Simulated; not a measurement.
# Nudged elastic band, with input and output: WH6ClF (part 2 of 2)

Continued. System: WH6ClF. Method: RHF/def2-SVP. The run did not end well. It belongs to a series of runs on one base structure; here: band between the two ends.

Geometry of the input (Å):
```
W  -0.0954  0.0881  0.1367
H  0.8966  0.2348  1.4980
H  1.3129  -0.7749  0.1032
H  -0.1304  1.5134  -0.7723
Cl -2.2436  -0.7991  0.6115
H  -0.0365  -1.3349  -0.6915
H  0.6612  0.0303  -1.3306
F  -1.2811  1.7423  1.5994
H  -2.0946  1.3569  1.7524
```

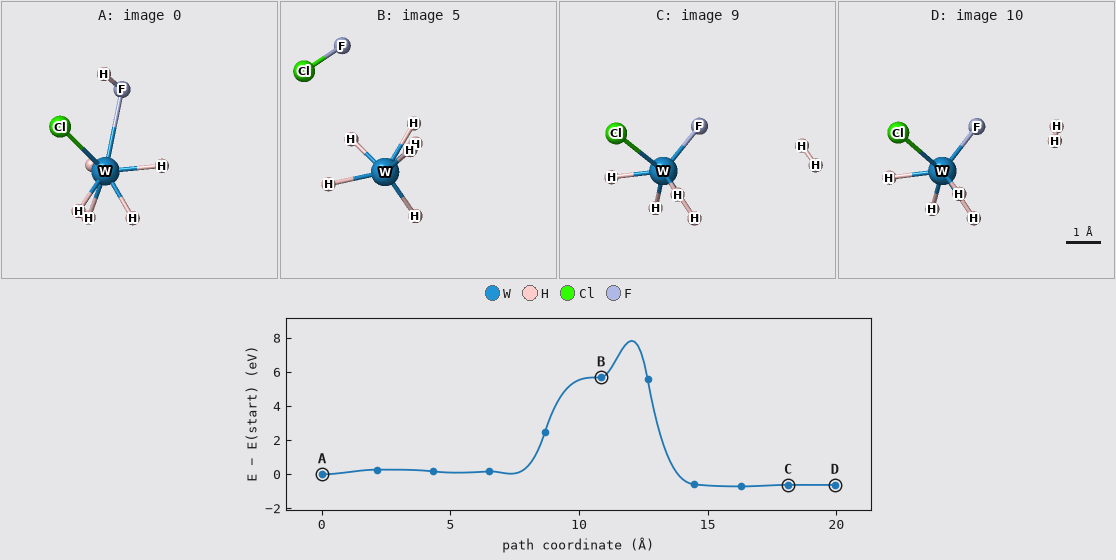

**Figure 1.** Images of the last band (counted from 0; ball-and-stick, seen at a tilt) above the energy along the path; the line is a cubic interpolation that uses the forces. The highest image is number 5, 5.684 eV above the start and 6.306 eV above the end (the climbing image); the end lies 0.621 eV below the start. The path is 19.93 Å long. The band had not converged after 60 iterations.

```
Unfinished report: {"positions_ang":[[0.6135235496273771,-0.12130825336004922,0.028608501543909388],[1.0491704557872026,0.807535797961919,1.4841652620072596],[2.3180404815681723,-0.3802819275520405,0.11532581764083848],[-0.0012754376279968133,1.4490364521571952,0.009840491910167897],[-3.6937408255220077,0.2065900761827825,-0.5317118544161402],[-0.3028438631326859,-1.4156220092242535,0.7051156708903034],[0.08278758756858069,0.35847168691807735,-1.5309220757662372],[-3.318519281899452,0.6669941681768033,0.9655120789565409],[0.24195832363081216,0.4853870087395666,1.6609680972333585]],"unchecked":["starts","cluster_reference","orbital_swaps","neighbouring_geometries","increment"],"mean_field":{"relativity":"none","state":{"energy":{"ev":-17096.665023979956,"hartree":-628.2908510954917},"converged":true,"gradient_ev":0.000025095501224438127,"stability":{"kind":"minimum","curvature_ev":7.991649805691692},"curvature_floor_ev":0.00030000000000000003,"spin_squared":2.1316282072803006e-14},"others":[],"fillings":{"estimated":0,"unestimated":0,"tried":0,"untried":0,"excluded_magnetic_sites":0},"n_dropped_functions":0,"n_trapped_functions":0,"passes":{"evaluations":5,"products":51},"factors":{"origin":"Cholesky decomposition","count":993,"bound_ev":0.000824483624639322},"gradient_stop_ev":0.00009,"reference_kind":"stationary","symmetry":{"irreps":["A"],"axes":[[0.9940668909270693,0.0477507521824298,0.09772861417518328],[-0.056003663195606096,0.9949308103717383,0.083524082046492],[-0.09324487155475508,-0.08850168495033409,0.9917019943963452]],"occupied":[{"A":23},{"A":23}]},"held":{"pivots":990,"left_out":7,"joined":3},"density_repulsion":{"missed_ev":0.0000297498628548918,"excess_ev":2.018769335079545e-7,"most_excess_ev":0.0001242,"are_drawn_again":false,"n_first_factors":993,"energy_change_ev":0.0,"n_dropped_ends":0}},"factors":{"origin":"Cholesky decomposition","count":993,"bound_ev":0.000824483624639322},"n_frozen":0,"n_occupied":[23,23],"n_virtual":[71,71],"reference":{"ev":-17096.665023979956,"hartree":-628.2908510954917},"total":{"ev":-17096.665023979956,"hartree":-628.2908510954917},"forces_ev_per_angstrom":[[0.024516798657321596,-0.01390248066409805,-0.013901818810787047],[-0.011791270216373615,0.001111187930294875,0.005709609589908264],[-0.025648558277357566,0.003962784432102811,-0.0013603024813443204],[0.0015093912807309573,0.00041934576949500553,0.0048676269581961334],[-0.0364742996526732,-0.047557343122663985,-0.15522538107534115],[0.0005601331590136915,0.0002841067751901455,-0.0018695675097850375],[0.0024515293323183513,-0.0016769280886821945,-0.000594723669206998],[0.037932611705971495,0.04787764133153899,0.15812832602625626],[0.006943664010243605,0.009481685636925096,0.004246230975367489]],"charge_distribution":{"dipole_moment_e_ang":[-0.061925699729449196,-0.15525291220214174,-0.15792707390404448],"mulliken_charges_e":[1.062183765174444,0.00563875719864515,-0.31552993525856965,-0.20313173098045612,0.3493920359518121,-0.3139784433844921,-0.2633017362469967,-0.3314862092774966,0.010213496823102242],"lowdin_charges_e":[0.16749467699197673,0.08883070032835716,-0.12615531651222534,-0.049574162909690855,0.2955419821781753,-0.12660965672835922,-0.1065446601920601,-0.23299158581535195,0.0900080226591653]},"n_threads":1,"memory_gib":1.7045454550534487,"seconds":{"hamiltonian":1.869424515,"orbitals":0.0,"second_order":0.0,"solver_start":0.0,"cycles":0.0,"cycle":0.0,"perturbative":0.0,"full_ci_increment":0.0,"forces":0.0}}
this run last wrote the band of iteration 60 to [file]
Error: NEB band did not converge after 60 iterations: max|band force component| = 1.48e-1 eV/Å (threshold 3.0e-2); raise `neb.max_iterations` in a new run, which can start from the last band evaluated (`neb.initial_path`, with `crystal.atoms` and `neb.final_atoms` set to its first and last images), add images, or start from endpoints closer to local minima. Where this run's directory can be resumed (`checkpoint.write`), a resume goes on for up to `neb.max_iterations` more; to start a new run from the last band, take its images' positions from the `neb_iteration` event of iteration 60 (`data.images[].positions_ang`), in the event stream of the run that computed that iteration (not this run's, if it was resumed behind it). With `checkpoint.write`, `steps/00-neb/state/checkpoint.json` in the run directory holds the last saved band, under `neb.evaluated.images[].positions_ang` (a band under a hybrid functional on support functions is neither saved nor resumed: `neb.initial_path` says where its path is): check the last entry of `neb.iterations` there, which is earlier than 60 if that iteration was not saved or its write failed. If the band's step has no `state` directory and holds `state.next`, a write was cut short, and the file is under `state.next` instead (behind a loss of power it can be under `state.prev`)
this run wrote the band of iteration 60 to [file] as well, whether or not its events were kept: a new run's `neb.initial_path` can list its `images[].positions_ang`
a run's events are kept only if it was started with --events-out <file>, and are in that file
```

The last band as extended XYZ (Å, eV, eV/Å):
```
9
Properties=species:S:1:pos:R:3:forces:R:3 image=0 energy=-17102.34926
W    -0.0954    0.0881    0.1367   -0.0008   0.0162  -0.0023
H     0.8966    0.2348    1.4980    0.0019   0.0026   0.0012
H     1.3129   -0.7749    0.1032   -0.0015  -0.0045  -0.0007
H    -0.1304    1.5134   -0.7723    0.0001  -0.0016   0.0010
Cl   -2.2436   -0.7991    0.6115   -0.0052  -0.0104  -0.0034
H    -0.0365   -1.3349   -0.6915   -0.0012  -0.0013   0.0021
H     0.6612    0.0303   -1.3306    0.0019  -0.0014   0.0007
F    -1.2811    1.7423    1.5994    0.0071  -0.0004  -0.0002
H    -2.0946    1.3569    1.7524   -0.0023   0.0008   0.0016
9
Properties=species:S:1:pos:R:3:forces:R:3 image=1 energy=-17102.07330
W    -0.3589   -0.0302    0.2068   -0.0015  -0.0004  -0.0006
H     0.5935   -0.5942    1.4838    0.0000  -0.0005   0.0029
H     1.2773    0.0962   -0.0654   -0.0022  -0.0002  -0.0031
H     0.0863    1.4718   -0.4481    0.0004   0.0001   0.0001
Cl   -2.4334   -0.9885   -0.3350    0.0005  -0.0001  -0.0004
H     0.4097   -1.4137   -0.2433    0.0022  -0.0031   0.0005
H     0.1415   -0.2203   -1.3471   -0.0002   0.0040   0.0011
F    -1.2466    1.4332    1.8960    0.0009  -0.0046   0.0024
H    -1.4802    2.3025    1.7591   -0.0002   0.0048  -0.0030
9
Properties=species:S:1:pos:R:3:forces:R:3 image=2 energy=-17102.17616
W    -0.2455   -0.2385    0.0429    0.0873  -0.0354  -0.0352
H     0.4693    0.0427    1.5435   -0.0007   0.1109   0.0017
H     0.9300   -0.6996   -1.0390   -0.0708  -0.2070  -0.2206
H     0.4622    1.2823    0.2085    0.0098  -0.0316   0.1774
Cl   -2.4074   -0.9853   -0.2592    0.0131  -0.0131   0.0153
H     0.6710   -1.5815    0.4072    0.0478  -0.0182   0.1090
H    -0.0388    0.6649   -1.3265   -0.0168   0.1854   0.0036
F    -1.6958    1.4653    1.4929   -0.1029  -0.0099  -0.0789
H    -1.1559    2.1065    1.8366    0.0333   0.0189   0.0278
9
Properties=species:S:1:pos:R:3:forces:R:3 image=3 energy=-17102.17797
W    -0.3373    0.0607   -0.1951    0.0280   0.0067  -0.0305
H     0.7416    0.5676    1.0061   -0.0182  -0.0290  -0.0245
H     0.9530   -0.9380   -0.5068   -0.0432  -0.0658  -0.0503
H     0.0599    1.7027   -0.1933   -0.0025   0.0189   0.0054
Cl   -2.5096   -0.6793   -0.5509    0.0453  -0.0228   0.0139
H     0.1033   -1.0539    0.9538    0.0128   0.0222  -0.0054
H     0.3253    0.1363   -1.7396    0.0344   0.0061  -0.0214
F    -1.5086    1.0282    1.7769    0.0273   0.0147   0.0455
H    -0.8385    1.2326    2.3558   -0.0838   0.0490   0.0674
9
Properties=species:S:1:pos:R:3:forces:R:3 image=4 energy=-17099.88041
W    -0.5709    0.0225    0.1025   -3.9184   0.5027   0.0755
H     0.8606    0.7993    1.3835   -0.5788  -0.3766  -0.1715
H     1.4482   -0.2646    0.0762   -2.8423   0.4017  -0.3699
H     0.1499    1.4794   -0.1253    0.5231   0.2127  -0.0621
Cl   -2.9294   -0.2319   -0.9243    2.4750  -1.1348  -1.2223
H    -0.1221   -1.3601    0.9270    0.5933   0.0456   0.2376
H     0.0459    0.2112   -1.4560   -0.1622   0.0817   0.2497
F    -2.1131    0.8013    1.1249    3.9445   0.2930   0.7354
H     0.2201    0.5997    1.7985   -0.0343  -0.0260   0.5276
9
Properties=species:S:1:pos:R:3:forces:R:3 image=5 energy=-17096.66502
W     0.6135   -0.1213    0.0286    0.0245  -0.0139  -0.0139
H     1.0492    0.8075    1.4842   -0.0118   0.0011   0.0057
H     2.3180   -0.3803    0.1153   -0.0256   0.0040  -0.0014
H    -0.0013    1.4490    0.0098    0.0015   0.0004   0.0049
Cl   -3.6937    0.2066   -0.5317   -0.0365  -0.0476  -0.1552
H    -0.3028   -1.4156    0.7051    0.0006   0.0003  -0.0019
H     0.0828    0.3585   -1.5309    0.0025  -0.0017  -0.0006
F    -3.3185    0.6670    0.9655    0.0379   0.0479   0.1581
H     0.2420    0.4854    1.6610    0.0069   0.0095   0.0042
9
Properties=species:S:1:pos:R:3:forces:R:3 image=6 energy=-17096.76711
W    -0.5060    0.0124    0.0969   -6.3102   0.7626  -0.0572
H     0.8807    0.8267    1.4104   -0.6678  -0.6193  -0.3310
H     1.7544   -0.2681    0.1919   -3.2226   0.5136  -0.4214
H     0.1481    1.4887   -0.1078    0.8807   0.4084  -0.0294
Cl   -3.1901   -0.1650   -0.9660    2.6077  -1.3367  -1.8250
H    -0.1305   -1.3604    0.9500    0.9496   0.0459   0.4737
H     0.1335    0.1852   -1.4589   -0.0741   0.0304   0.3381
F    -2.2916    0.7079    1.0227    5.8296   0.1570   1.1898
H     0.1907    0.6293    1.7676    0.0071   0.0380   0.6624
9
Properties=species:S:1:pos:R:3:forces:R:3 image=7 energy=-17102.93901
W    -0.7637    0.0574   -0.0048   -0.0309   0.0062  -0.0177
H     0.8802    0.7675    1.8802    0.0073  -0.0134   0.0531
H     0.8608   -0.3442   -0.0331   -0.1096   0.0024  -0.0534
H     0.2436    1.3370   -0.2857    0.0016  -0.0114  -0.0133
Cl   -2.4102   -0.8531   -1.3401    0.0871  -0.0878  -0.0234
H    -0.3046   -1.2600    0.9350   -0.0058   0.0068  -0.0191
H    -0.0322    0.1806   -1.4791   -0.0377   0.0202  -0.0083
F    -1.7341    1.3506    0.9561    0.0705   0.0663   0.0182
H     0.2492    0.8210    2.2784    0.0174   0.0107   0.0639
9
Properties=species:S:1:pos:R:3:forces:R:3 image=8 energy=-17103.05747
W    -0.8178   -0.0248   -0.3676   -0.0010   0.0004   0.0007
H     0.8939    0.8715    3.2657    0.0000   0.0004   0.0008
H     0.7874   -0.4404   -0.2838    0.0003   0.0002   0.0004
H     0.2690    1.2071   -0.5017    0.0002  -0.0007  -0.0005
Cl   -2.3825   -0.8512   -1.8535   -0.0001  -0.0003  -0.0004
H    -0.4352   -1.3594    0.5775   -0.0004  -0.0002  -0.0012
H     0.0036    0.1529   -1.7922   -0.0005   0.0002  -0.0010
F    -1.6182    1.2271    0.7704    0.0009  -0.0009  -0.0006
H     0.2890    1.2740    3.0921    0.0006   0.0008   0.0019
9
Properties=species:S:1:pos:R:3:forces:R:3 image=9 energy=-17102.96730
W    -0.5393    0.1293   -0.5157    0.0023   0.0009   0.0001
H     0.3809    0.8118    3.8252   -0.0011  -0.0005   0.0003
H     0.9829   -0.1810    0.1037    0.0006   0.0012  -0.0007
H     0.7790    0.9223   -1.1723    0.0003  -0.0003   0.0002
Cl   -2.3460   -1.1771   -1.3527   -0.0001  -0.0004   0.0012
H    -0.2076   -1.3991    0.0300   -0.0008  -0.0005  -0.0006
H    -0.5512    0.4633   -2.1381   -0.0015  -0.0008  -0.0004
F    -1.3228    1.3159    0.6277    0.0008   0.0008   0.0001
H    -0.1868    1.1715    3.4991   -0.0004  -0.0004  -0.0002
9
Properties=species:S:1:pos:R:3:forces:R:3 image=10 energy=-17102.97059
W    -0.3656    0.3095   -0.4633    0.0072   0.0133   0.0068
H    -0.3471    0.1075    3.4450    0.0009   0.0004   0.0029
H     1.2487    0.2094   -0.0362   -0.0050  -0.0007  -0.0006
H     0.7903    0.8823   -1.5281   -0.0007  -0.0003   0.0001
Cl   -2.2060   -1.1972   -0.5812   -0.0040  -0.0041  -0.0021
H     0.1327   -0.9949    0.4273    0.0001  -0.0016  -0.0024
H    -0.6506    0.1611   -2.0882   -0.0008  -0.0016  -0.0016
F    -1.0248    1.7743    0.4025    0.0029  -0.0067  -0.0020
H    -0.5883    0.8048    3.3292   -0.0007   0.0014  -0.0010
```

Outcome:

| quantity | value |
| --- | --- |
| outcome | not converged |
| highest image above the start (band not converged) | 5.684 eV |
| highest image above the end | 6.306 eV |
| wall time | 16 min |
| peak memory | 0.24 GiB |

What went wrong:

The run did not converge: “NEB band did not converge after 60 iterations: max|band force component| = 1.48e-1 eV/Å (threshold 3.0e-2); raise `neb.max_iterations` in a new run, which can start from the last band evaluated (`neb.initial_path`, with `crystal.atoms` and `neb.final_atoms` set to its first and last images), add images, or start from endpoints closer to local minima …” Its last values aren't those of a finished run.

Hardware: one thread of AMD EPYC 7R43 (Zen 3). The host was shared with other jobs. The program was a development build.
